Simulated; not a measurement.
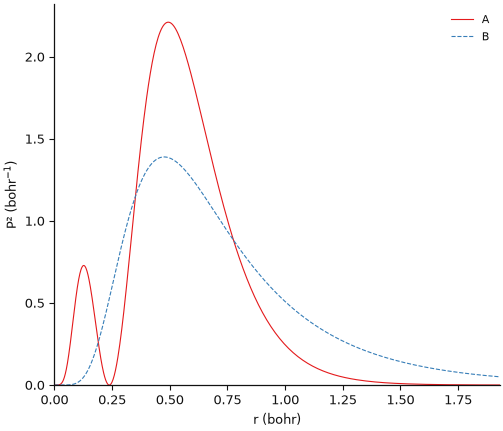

The Yb²⁺ ion; electrons: [Xe] 4f14. Theory: non-relativistic Kohn-Sham, PBE, spin-polarised, spherical densities, point nucleus (computed with the in-house radial solver).

The plot shows the radial probability densities P² of 4f and 4d.

### Which curve belongs to which orbital?

A is 4d; B is 4f. 4d: outer maximum at 0.493 bohr, ⟨r⟩ = 0.563 bohr, 1 node, eigenvalue −193.0 eV; 4f: outer maximum at 0.476 bohr, ⟨r⟩ = 0.743 bohr, 0 nodes, eigenvalue −21.5 eV.

The run behind this took 0.48 s (wall time) on one thread (processor not recorded).
